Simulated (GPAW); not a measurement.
# H₂ in line between two Rh chains: one junction, four ways to compute it

The conductance of H₂ in line between two Rh chains at zero bias, for electrons of each energy, on one geometry (GPAW), by PBE and DZP basis; PBE and SZP basis; PBE and SZ basis; LDA and DZP basis. SZ, SZP and DZP are atomic-orbital bases of growing size. The atoms stand where they were built, without relaxation. Both spins are treated alike.

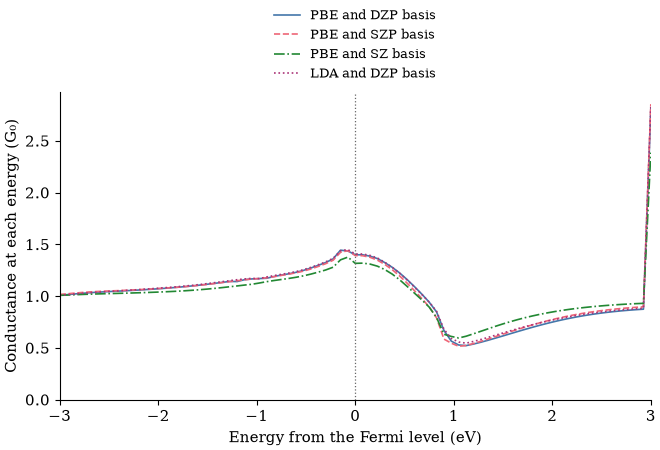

| run | conductance at the Fermi level (G₀ = 2e²/h) |
| --- | --- |
| PBE and DZP basis | 1.40 |
| PBE and SZP basis | 1.39 |
| PBE and SZ basis | 1.32 |
| LDA and DZP basis | 1.41 |

At the Fermi level the conductances lie within 7 % of each other. Over the whole window the curves differ from the first one by 0.02, 0.08 and 0.01 (root mean square). The largest difference from the first one anywhere in the window is 0.42 G₀.

Wall times in the study that this comes from, which may hold more runs than are used here (GPAW, transmission, HRh7, 16 atoms, k-mesh 1×1×3, transverse mesh 1×1), all on 1 thread of Arm Neoverse N1, shared host:

| level | basis | wall time |
| --- | --- | --- |
| PBE, LCAO | dzp | 5.5 min |
| PBE, LCAO | szp(dzp) | 3.4 min |
| PBE, LCAO | sz(dzp) | 2.9 min |
| LDA, LCAO | dzp | 5.2 min |
